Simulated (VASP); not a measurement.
# CdF2: what each functional gives, and what it costs, part 3 of 7

How does the gap of CdF2 depend on the functional? LASPH is on for some levels and off for others; the table marks which. The start is a cell from a database of measured crystal structures.

VASP 6.6.1, plane waves and PAW; the level of theory is named at each step.

Still holding for the runs below: Spin-orbit coupling is off here; it would split degenerate levels.

So far, least gap on mesh and path (eV): step 2 (bands, level LDA, k 5×5×5) 2.80; step 4 (bands, level r2SCAN, k 5×5×5) 3.75; step 5 (bands, level TB-mBJ, k 5×5×5) 6.62; step 6 (bands, level SCAN, k 5×5×5) 3.64; step 7 (bands, level TPSS, k 5×5×5) 3.34.

## (8) Starting orbitals for the hybrid with PBE, k 5×5×5

This step: PBE; plane waves and PAW (Cd, F) (VASP 6.6.1).

A hybrid converges badly from random orbitals, so a cheap semilocal run writes a WAVECAR on the same mesh first.

Input file INCAR:

```
SYSTEM = CdF2
PREC = Accurate
ENCUT = 520
EDIFF = 1E-05
NELM = 100
ISMEAR = 0
SIGMA = 0.02
LREAL = .FALSE.
ALGO = Normal
GGA = PE
NBANDS = 19
LORBIT = 11
LWAVE = .TRUE.
LCHARG = .FALSE.
KPAR = 4
```

Input file POSCAR:

```
CdF2
1.0
    0.0000000000      2.6940000000      2.6940000000
    2.6940000000      0.0000000000      2.6940000000
    2.6940000000      2.6940000000      0.0000000000
Cd F
1 2
Direct
    0.0000000000      0.0000000000      0.0000000000
    0.2500000000      0.2500000000      0.2500000000
    0.7500000000      0.7500000000      0.7500000000
```

Input file KPOINTS:

```
Automatic mesh
0
Gamma
5 5 5
0 0 0
```

Potentials, in the order of the species: Cd and F (PBE family, release 64).

On the command line:

```console
$ mpirun -np 4 vasp_std
```

Numbers of over 12 decimals in the logs are rounded to 6 here.

The log of the run:

```text
[... set-up lines as in an earlier step ...]
 entering main loop
       N       E                     dE             d eps       ncg     rms          rms(c)
DAV:   1     0.197812397222E+03    0.19781E+03   -0.15922E+04   388   0.140E+03
DAV:   2    -0.423951373707E+01   -0.20205E+03   -0.19431E+03   406   0.352E+02
DAV:   3    -0.125325688704E+02   -0.82931E+01   -0.82723E+01   422   0.800E+01
DAV:   4    -0.125662690950E+02   -0.33700E-01   -0.33697E-01   413   0.534E+00
DAV:   5    -0.125663863271E+02   -0.11723E-03   -0.11723E-03   419   0.290E-01    0.103E+01
DAV:   6    -0.108291448874E+02    0.17372E+01   -0.43139E+00   477   0.386E+01    0.739E+00
DAV:   7    -0.108742918954E+02   -0.45147E-01   -0.88335E-01   380   0.882E+00    0.427E+00
DAV:   8    -0.108675280632E+02    0.67638E-02   -0.14190E-01   386   0.365E+00    0.707E-01
DAV:   9    -0.108586268160E+02    0.89012E-02   -0.35717E-02   454   0.238E+00    0.872E-02
DAV:  10    -0.108592050675E+02   -0.57825E-03   -0.30295E-03   389   0.623E-01    0.119E-01
DAV:  11    -0.108592994309E+02   -0.94363E-04   -0.13096E-04   404   0.124E-01    0.381E-02
DAV:  12    -0.108593231301E+02   -0.23699E-04   -0.44422E-05   383   0.596E-02    0.185E-02
DAV:  13    -0.108593250331E+02   -0.19030E-05   -0.65042E-06   309   0.214E-02
   1 F= -.10859325E+02 E0= -.10859325E+02  d E =-.606722E-25
 writing wavefunctions
```

Elapsed: 7.6 s, on 4 MPI ranks of AMD EPYC 7R43, shared host; peak memory 0.46 GiB; 27 s of CPU time.

From OUTCAR (step 8):

```text
   k-points           NKPTS =     10   k-points in BZ     NKDIM =     10   number of bands    NBANDS=     19

   NELECT =      26.0000    total number of electrons

 E-fermi :  -1.2500

 k-point     1 :       0.0000    0.0000    0.0000
  band No.  band energies     occupation
    ...
      9      -2.2828      2.00000
     10      -2.2828      2.00000
     11      -1.8108      2.00000
     12      -1.8108      2.00000
     13      -1.8108      2.00000
     14       1.7563      0.00000
     15      11.3922      0.00000
     16      11.3922      0.00000
     17      11.3922      0.00000
     18      16.3263      0.00000
    ...

  Total        1.5208329      1.5208329      1.5208329     -0.0000000     -0.0000000      0.0000000
  in kB       62.3116578     62.3116578     62.3116578     -0.0000000     -0.0000000      0.0000000
  external PRESSURE =      62.3116578 kB  Pullay stress =       0.0000000 kB

 POSITION                                       TOTAL-FORCE (eV/Angst)
 -----------------------------------------------------------------------------------
      0.00000      0.00000      0.00000         0.000000     -0.000000      0.000000
      1.34700      1.34700      1.34700        -0.000000      0.000000     -0.000000
      4.04100      4.04100      4.04100        -0.000000      0.000000      0.000000
 -----------------------------------------------------------------------------------
    total drift:                                0.000000      0.000000      0.000000

  FREE ENERGIE OF THE ION-ELECTRON SYSTEM (eV)
  ---------------------------------------------------
  free  energy   TOTEN  =       -10.8593250331 eV

  energy  without entropy=      -10.8593250331  energy(sigma->0) =      -10.85932503

[... 7 parts as in an earlier step ...]

[... 9 further parts left out ...]
```

The gap is read on the k-mesh alone, so it is an upper bound where the band edges lie off the mesh.

A gap read on the k-mesh alone can miss the band edges.

This step gave:

| Item | Value |
| --- | --- |
| SCF cycles | 13 |
| bands | 19 |
| free energy (TOTEN) | -10.86 eV |
| Fermi energy | -1.25 eV |
| pressure | 6.231 GPa |
| valence top at k | -0.4, 0.4, 0.2 |
| gap on the k-mesh | 3.150 eV |
| least direct gap on the k-mesh | 3.567 eV |

## (9) Bands with HSE06, k 5×5×5

This step: HSE06; plane waves and PAW (Cd, F) (VASP 6.6.1).

HSE06 mixes in a quarter of exact exchange at short range, at far higher cost; in semiconductors this cures much of the gap error, while metals seldom gain.

Input file INCAR:

```
SYSTEM = CdF2
PREC = Accurate
ENCUT = 520
EDIFF = 1E-06
NELM = 100
ISMEAR = 0
SIGMA = 0.02
LREAL = .FALSE.
ALGO = Normal
LHFCALC = .TRUE.
AEXX = 0.25
GGA = PE
HFSCREEN = 0.2
LASPH = .TRUE.
NBANDS = 19
PRECFOCK = Fast
LORBIT = 11
LWAVE = .FALSE.
LCHARG = .FALSE.
KPAR = 4
```

POSCAR is that of step 8.

KPOINTS is that of step 8.

Input file KPOINTS_OPT:

```
Line mode
6
Line-mode
Reciprocal
  0.00000000   0.00000000   0.00000000 GAMMA
  0.50000000   0.00000000   0.50000000 X

  0.50000000   0.00000000   0.50000000 X
  0.50000000   0.25000000   0.75000000 W

  0.50000000   0.25000000   0.75000000 W
  0.37500000   0.37500000   0.75000000 K

  0.37500000   0.37500000   0.75000000 K
  0.00000000   0.00000000   0.00000000 GAMMA

  0.00000000   0.00000000   0.00000000 GAMMA
  0.50000000   0.50000000   0.50000000 L

  0.50000000   0.50000000   0.50000000 L
  0.62500000   0.25000000   0.62500000 U

  0.62500000   0.25000000   0.62500000 U
  0.50000000   0.25000000   0.75000000 W

  0.50000000   0.25000000   0.75000000 W
  0.50000000   0.50000000   0.50000000 L

  0.50000000   0.50000000   0.50000000 L
  0.37500000   0.37500000   0.75000000 K

  0.62500000   0.25000000   0.62500000 U
  0.50000000   0.00000000   0.50000000 X
```

The WAVECAR or CHGCAR of an earlier step is read.

On the command line:

```console
$ mpirun -np 4 vasp_std
```

The log of the run:

```text
[banner, memory and clock lines left out]
running    4 mpi-ranks, on    1 nodes
[...]
LDA part: xc-table for (Slater+PW92), standard interpolation
 found WAVECAR, reading the header
 POSCAR, INCAR and KPOINTS ok, starting setup
[...]
reading WAVECAR
 the WAVECAR file was read successfully
 initial charge from wavefunction
 entering main loop
       N       E                     dE             d eps       ncg     rms          rms(c)
DAV:   1    -0.143939522237E+02   -0.14394E+02   -0.59953E-01   380   0.659E+00    0.102E+00
DAV:   2    -0.143917427065E+02    0.22095E-02   -0.36656E-02   383   0.174E+00    0.764E-01
DAV:   3    -0.143891940700E+02    0.25486E-02   -0.10248E-02   404   0.933E-01    0.473E-01
DAV:   4    -0.143888808257E+02    0.31324E-03   -0.58973E-04   392   0.321E-01    0.286E-01
DAV:   5    -0.143887011009E+02    0.17972E-03   -0.17531E-04   386   0.173E-01    0.171E-01
DAV:   6    -0.143886544676E+02    0.46633E-04   -0.31827E-05   380   0.648E-02    0.102E-01
DAV:   7    -0.143886388276E+02    0.15640E-04   -0.73494E-06   383   0.375E-02    0.614E-02
DAV:   8    -0.143886348243E+02    0.40033E-05   -0.41608E-06   380   0.240E-02    0.383E-02
DAV:   9    -0.143886339761E+02    0.84819E-06   -0.94066E-07   303   0.122E-02
   1 F= -.14388634E+02 E0= -.14388634E+02  d E =-.154727E-15
 Start KPOINTS_OPT (optional k-point list driver)
k-point batch [1-10\60]
       N       E                     dE             ncg
DAV:   1     0.258520254359E+03   -0.64559E+04      380
DAV:   2    -0.217361024548E+04   -0.24321E+04      415
DAV:   3    -0.230898719907E+04   -0.13538E+03      413
DAV:   4    -0.231060992339E+04   -0.16227E+01      425
DAV:   5    -0.231061689053E+04   -0.69671E-02      422
DAV:   6    -0.231061691697E+04   -0.26435E-04      413
DAV:   7    -0.231061691708E+04   -0.10984E-06      269
[...]
k-point batch [51-60\60]
       N       E                     dE             ncg
DAV:   1     0.291654646648E+03   -0.93696E+04      380
DAV:   2    -0.219015132197E+04   -0.24818E+04      404
DAV:   3    -0.232500087868E+04   -0.13485E+03      413
DAV:   4    -0.232675288573E+04   -0.17520E+01      425
DAV:   5    -0.232676021115E+04   -0.73254E-02      416
DAV:   6    -0.232676023942E+04   -0.28268E-04      413
DAV:   7    -0.232676023952E+04   -0.10093E-06      277
```

It took 19 min on 4 MPI ranks; peak memory 0.98 GiB; 78 min of CPU time.

From OUTCAR (step 9):

```text
 POSITION                                       TOTAL-FORCE (eV/Angst)
 -----------------------------------------------------------------------------------
      0.00000      0.00000      0.00000        -0.000000     -0.000000      0.000000
      1.34700      1.34700      1.34700        -0.000000     -0.000000     -0.000000
      4.04100      4.04100      4.04100         0.000000      0.000000      0.000000
 -----------------------------------------------------------------------------------
    total drift:                                0.000019     -0.000015      0.000009

  FREE ENERGIE OF THE ION-ELECTRON SYSTEM (eV)
  ---------------------------------------------------
  free  energy   TOTEN  =       -14.3886339761 eV

  energy  without entropy=      -14.3886339761  energy(sigma->0) =      -14.38863398

[... 1 part as in an earlier step ...]

[... 2 further parts left out ...]
[key lines of the parts left out:]
E-fermi :  -2.8540
```

Electronic bands along the path, in eV, zero at the valence-band top; v1 is the highest filled band, c1 the lowest empty one:

```
    point     v4     v3     v2     v1     c1     c2
        Γ  -1.01  -0.58  -0.58  -0.58   5.19  15.00
        X  -3.11  -0.53  -0.09  -0.09  10.46  11.91
        W  -1.60  -1.60  -0.63   0.00  10.54  13.58
        K  -2.46  -0.99  -0.36  -0.22  10.41  13.05
        Γ  -1.01  -0.58  -0.58  -0.58   5.19  15.00
        L  -1.93  -1.93  -0.45  -0.45   9.53  11.27
        U  -2.46  -0.99  -0.36  -0.22  10.41  13.05
        W  -1.60  -1.60  -0.63   0.00  10.54  13.58
        L  -1.93  -1.93  -0.45  -0.45   9.53  11.27
        K  -2.46  -0.99  -0.36  -0.22  10.41  13.05
jump to U  -2.46  -0.99  -0.36  -0.22  10.41  13.05
        X  -3.11  -0.53  -0.09  -0.09  10.46  11.91
```

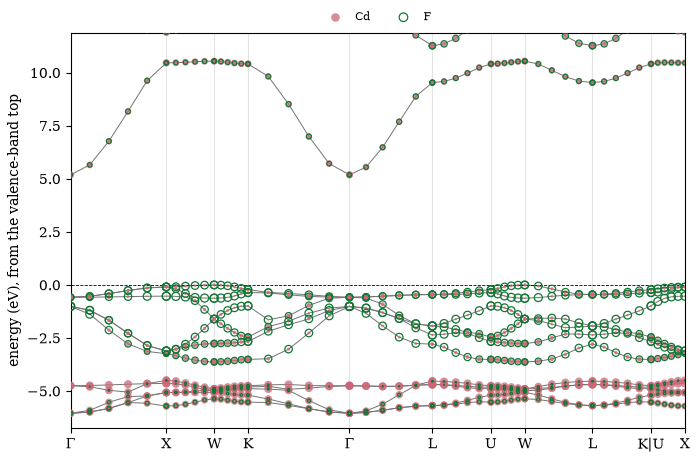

Electronic bands along the path; dots are coloured as in the legend, and their area grows with the weight.

The gap is 5.19 eV, indirect, from W to Γ. Against LDA that is +2.39 eV; this run took 40 times the core time, on fewer points of the path.

(Part 3 of 7 ends here.)

[Lines on the potential files, build, host, timing and source positions are cut from VASP's logs without a mark.]

[Logs are printed without paths, hosts, clocks, repeated set-up lines and the standing remarks that a program may print on its own settings, such as how far it seeks lower states.]

[Hosts, paths, dates, database ids (printed as entryN), source tags and the programs' standing remarks are cut or masked in the printed files.]

[A measured line is paired with the nearest computed mode of its activity, which favours agreement.]

[In band tables of VASP the shares of atoms and orbitals are scaled to a sum of 1 inside the atoms' spheres.]
